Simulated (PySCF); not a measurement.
C₄H₄FO₂ (SMILES O[C@H]1C=CO[C]1F) (doublet)

Input

```
{"job": {"kind": "epr", "basis": "pcH-1"}, "charge": 0, "multiplicity": 2}
O     -1.334441    -1.002146    -0.764708
C     -0.551400    -0.467598     0.294074
C      0.915260    -0.730937     0.076532
C      1.538972     0.435959    -0.115288
O      0.714745     1.512629    -0.029789
C     -0.501797     1.037409     0.330698
F     -1.549603     1.783565    -0.061697
H     -2.219755    -0.622263    -0.726805
H     -0.913347    -0.889520     1.249641
H      1.335197    -1.712955     0.026340
H      2.571592     0.658527    -0.304962
```

Launched as:

```sh
OMP_NUM_THREADS=1 python probes_run.py task.json out
```

Geometry: GFN2-xTB.

These are results of UKS B3LYP, pcH-1 on C F H O, non-relativistic, mean-field spin-orbit, GIAO in PySCF, not measurements.

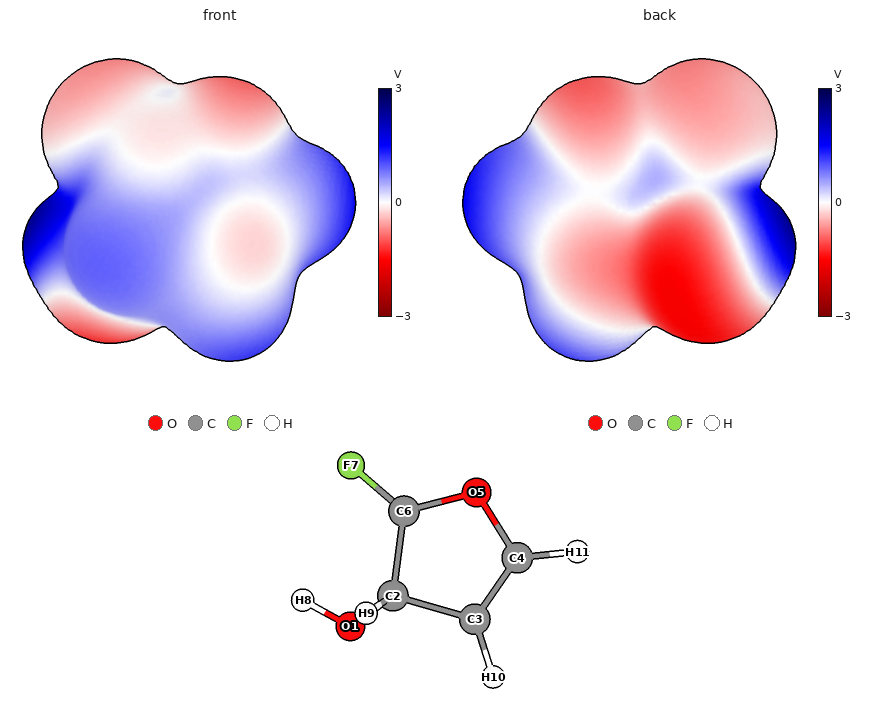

Figure 1. The electrostatic potential painted on the density surface at 0.002 e/bohr³, seen from the front and from behind; red is negative and blue positive. The bare structure is drawn below in the same view.

> Which sites attract a positive test charge, and which a negative one?

A positive charge is drawn to the negative regions and a negative charge to the positive ones. The most negative region (about −1.5 V, or −35 kcal/mol for a unit charge) lies over O1, the most positive (about +2.4 V, or +55 kcal/mol for a unit charge) over H8. O1 is a likely acceptor of a hydrogen bond.

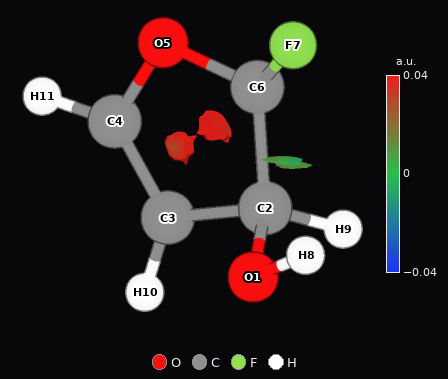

Figure 2. Non-covalent interaction (NCI) plot: the surface where the reduced density gradient is 0.6, for densities under 0.05 a.u., coloured by sign(λ₂)ρ; seen at an oblique angle.

> What holds or crowds the atoms apart from the covalent bonds?

Near H8, F7 and O1: mostly steric crowding (olive to red); inside the ring or cage of C2, C3, C4, O5 and C6: steric crowding (red) (×2).

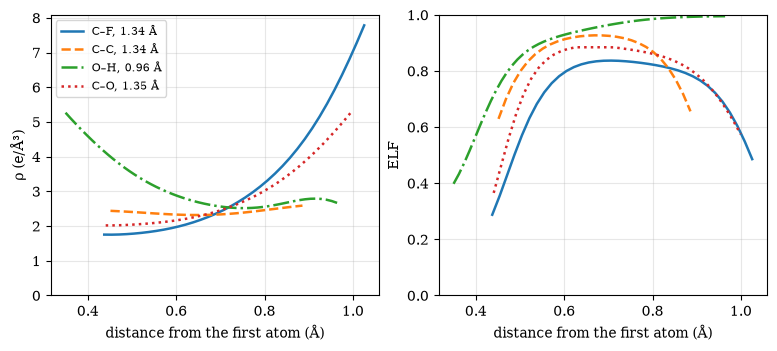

Figure 3. Total electron density and electron localisation function along straight lines between neighbouring atoms. The curves leave out the atomic cores.

> Compare the contacts.

C–F (1.34 Å): ρ is about 2.3 e/Å³ halfway, with its minimum of 1.8 e/Å³ about 0.5 Å from C; the ELF peaks at about 0.85 between the atoms (a polar covalent bond).
C–C (1.34 Å): the density is about 2.3 e/Å³ at the midpoint; the ELF peaks at about 0.95 between the atoms: a multiple bond.
O–H (0.96 Å): ρ at the midpoint is about 3.7 e/Å³; the ELF climbs to about 1 towards the hydrogen, as it does in any bond to H; a covalent bond by its length.
C–O (1.35 Å): ρ at the midpoint is about 2.4 e/Å³; the ELF peaks at about 0.90 between the atoms: a shared but strongly polarised pair.

The PySCF run behind this (11 atoms in its input) took 29 s (wall time) on one thread of Arm Neoverse V2, with a peak memory of 0.84 GiB. The host was shared with other jobs.
